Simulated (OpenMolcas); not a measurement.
# HS (SMILES [SH]): levels of theory compared

Wanted: a comparison of 6 runs (UB3LYP/3-21G, UM06-2X/3-21G, UPBE/3-21G, UPBE0/3-21G, ROMP2/3-21G, ROCCSD(T)/3-21G) of HS. 

The results are computed with OpenMolcas 26.06.

3 further runs of the same task are left out: 3 set aside as unsound or not needed.

## Step 1: The structure to begin with

The species is HS (2 atoms), meant as a doublet with charge 0. As SMILES, `[SH]`. The S1–H2 distance was set to 2.018 Å, away from the relaxed value.

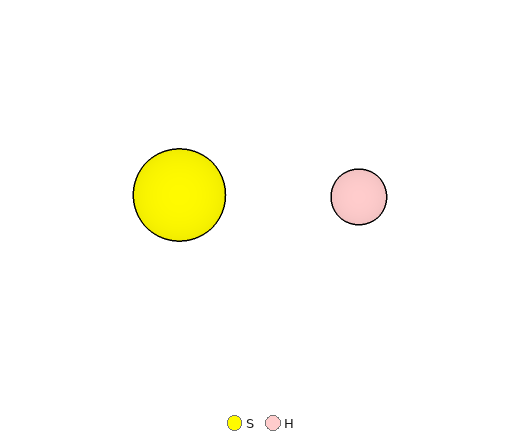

Viewed from a chosen angle; sulfur yellow, hydrogen pink.

## Step 2: The energy at UB3LYP/3-21G (run 1)

The input, calc.input:

```
&gateway
 baslib
 $CurrDir
 coord
 2
 angstrom
 S        1.149151      -0.375630       0.590936
 H       -0.574560       0.187810      -0.295460
 basis
 3-21G
 group
 NoSym

&seward
 gridinput
 Grid=UltraFine
 End of Grid

&scf
 uhf
 spin
 2
 ksdft
 B3LYP
 thresholds
 1e-10 1e-07 1e-07 1e-05
 prorbitals
 1 1
```

The basis set 3-21G is read from a file made from the Basis Set Exchange's data (not shown).

The run is started by

```
$ export MOLCAS_MEM=1860
$ pymolcas calc.input > calc.log
```

The program printed:

```text
--- Start Module: gateway ---
[...]
--- Stop Module: gateway /rc=_RC_ALL_IS_WELL_ ---
--- Start Module: seward ---
[...]
      Basis functions           15
--- Stop Module: seward /rc=_RC_ALL_IS_WELL_ ---
--- Start Module: scf ---
[...]
       Convergence after  12 Iterations
[...]
::    Total KS-DFT energy                            -396.7193307035
[...]
      Total spin, S                                     0.5251241397
[...]
      Total electronic charge=   17.000000
      Total            charge=   -0.000000
[...]
      Dipole Moment (debye):
      Origin of the operator (angstrom)=    1.0965   -0.3584    0.5638
                   X= -7.4232E-01               Y=  2.4265E-01               Z= -3.8173E-01           Total=  8.6928E-01
      Quadrupole Moment (debye*angstrom):
[...]
--- Stop Module: scf /rc=_RC_ALL_IS_WELL_ ---
[...]
```

Run time: 3.9 s. Hardware: 1 thread of Arm Neoverse V1, shared host; peak memory 0.37 GiB.

## Step 3: The energy at UM06-2X/3-21G (run 2)

The input, calc.input:

```
&GATEWAY
  BasLib=$CurrDir
  Coord
  2
  angstrom
  S        1.149151      -0.375630       0.590936
  H       -0.574560       0.187810      -0.295460
  Basis=3-21G
  Group=NoSym

&SEWARD
  GridInput
  Grid=UltraFine
  End of Grid

&SCF
  UHF
  Spin=2
  KSDFT=M062X
  Thresholds=1e-10 1e-07 1e-07 1e-05
  PrOrbitals=1 1
```

The basis set 3-21G is read from a file made from the Basis Set Exchange's data (not shown).

The run is started by

```
$ export MOLCAS_MEM=1860
$ pymolcas calc.input > calc.log
```

The program printed:

```text
--- Start Module: gateway ---
[...]
--- Stop Module: gateway /rc=_RC_ALL_IS_WELL_ ---
--- Start Module: seward ---
[...]
      Basis functions           15
--- Stop Module: seward /rc=_RC_ALL_IS_WELL_ ---
--- Start Module: scf ---
[...]
       Convergence after  38 Iterations
[...]
::    Total KS-DFT energy                            -396.6679700766
[...]
      Total spin, S                                     0.5421964720
[...]
      Total electronic charge=   17.000000
      Total            charge=   -0.000000
[...]
      Dipole Moment (debye):
      Origin of the operator (angstrom)=    1.0965   -0.3584    0.5638
                   X= -8.5070E-01               Y=  2.7807E-01               Z= -4.3746E-01           Total=  9.9619E-01
      Quadrupole Moment (debye*angstrom):
[...]
--- Stop Module: scf /rc=_RC_ALL_IS_WELL_ ---
[...]
```

It took 9.6 s on 1 thread of Arm Neoverse V1, shared host; peak memory 0.37 GiB.

Runs 3 to 5 aren't shown in full; the table further down has their settings and results.

## Step 4: The energy at ROCCSD(T)/3-21G (run 6)

The input, calc.input:

```
&GATEWAY
  BasLib
  $CurrDir
  Coord
  2
  angstrom
  S        1.149151      -0.375630       0.590936
  H       -0.574560       0.187810      -0.295460
  Basis
  3-21G
  Group
  NoSym

&SEWARD

&SCF
  UHF
  Spin
  2
  Thresholds
  1e-10 1e-07 1e-07 1e-05
  PrOrbitals
  1 1

&RASSCF
  FileOrb
  $Project.UnaOrb
  Spin
  2
  Nactel
  1 0 0
  Inactive
  8
  Ras2
  1
  OutOrbitals
  Canonical
  OrbListing
  Nothing

&MOTRA
  JobIph
  Frozen
  5

&CCSDT
  CCT
  Triples
  3
  Iterations
  80
  Accuracy
  1e-08
  Extrapolation
  5 4
```

The basis set 3-21G is read from a file made from the Basis Set Exchange's data (not shown).

The run is started by

```
$ export MOLCAS_MEM=1860
$ pymolcas calc.input > calc.log
```

The program printed:

```text
--- Start Module: gateway ---
[...]
--- Stop Module: gateway /rc=_RC_ALL_IS_WELL_ ---
[...]
      Basis functions           15
[...]
       Convergence after  43 Iterations
[...]
::    Total SCF energy                               -396.0459919536
[...]
      Total spin, S                                     0.7087616527
[...]
      Number of active orbitals                  1
[...]
      Spin quantum number                      0.5
[...]
      Active orbitals                            1
[...]
      Number of CSFs                             1
[...]
      Number of root(s) required                 1
[...]
      Convergence after  9 iterations
[...]
      printout of CI-coefficients larger than  0.05 for root  1
      energy=    -396.040663
      conf/sym  1     Coeff  Weight
             1  u   1.00000 1.00000
      Natural orbitals and occupation numbers for root  1
      sym 1:   1.000000
      ************************************************************************************************************************
      *                                                    Final results                                                     *
[...]
::    RASSCF root number  1 Total energy:   -396.04066274
[...]
      Total electronic charge=   17.000000
      Total            charge=   -0.000000
[...]
      Dipole Moment (debye):
      Origin of the operator (angstrom)=    1.0965   -0.3584    0.5638
                   X= -8.2280E-01               Y=  2.6895E-01               Z= -4.2311E-01           Total=  9.6351E-01
      Quadrupole Moment (debye*angstrom):
[...]
--- Start Module: motra ---
[...]
      *** WARNING: Default frozen orbitals is overwritten by user input.
      *** Default values:   5
[...]
--- Stop Module: motra /rc=_RC_ALL_IS_WELL_ ---
--- Start Module: ccsdt ---
[...]
      Convergence after                    23  Iterations
      Total energy (diff) :    -396.12051792      -0.00000001
[...]
 METHOD                       : CCSD+T(CCSD)+<T3(1)WT1>+<T3(1)UT2> = CCSD(T)
[...]
       CCSD     =      -396.1205179241260
[...]
--- Stop Module: ccsdt /rc=_RC_ALL_IS_WELL_ ---
[...]
```

Wall time 3.3 s (1 thread of Arm Neoverse V1, shared host); peak memory 0.37 GiB.

## Step 5: All runs side by side

| run | level | integration grid | frozen core orbitals | energy (Eh) | dipole moment (D) | HOMO energy (eV) | LUMO energy (eV) | wall time |
| --- | --- | --- | --- | --- | --- | --- | --- | --- |
| 1 | UB3LYP/3-21G | UltraFine | – | -396.719331 | 0.87 | -6.94 | -4.82 | 3.9 s |
| 2 | UM06-2X/3-21G | UltraFine | – | -396.667970 | 1.00 | -8.29 | -3.42 | 9.6 s |
| 3 | UPBE/3-21G | UltraFine | – | -396.522400 | 0.93 | -5.86 | -5.69 | 3.6 s |
| 4 | UPBE0/3-21G | UltraFine | – | -396.555870 | 0.99 | -7.20 | -4.44 | 3.6 s |
| 5 | ROMP2/3-21G | – | 5 | -396.096768 | – | – | – | 3.3 s |
| 6 | ROCCSD(T)/3-21G | – | 5 | -396.121546 | – | – | – | 3.3 s |

## Step 6: Outcome

| quantity | value |
| --- | --- |
| run 6: total energy | -396.12155 Eh |
| run 6: (T) correction | -1.03 mEh |

What this shows: Over runs 1, 2, 3, 4 the dipole moment (its size) runs from 0.87 D (UB3LYP/3-21G) to 1.00 D (UM06-2X/3-21G). Totals of different functionals can't be ranked against each other. All runs together took 27 s, the longest 9.6 s.
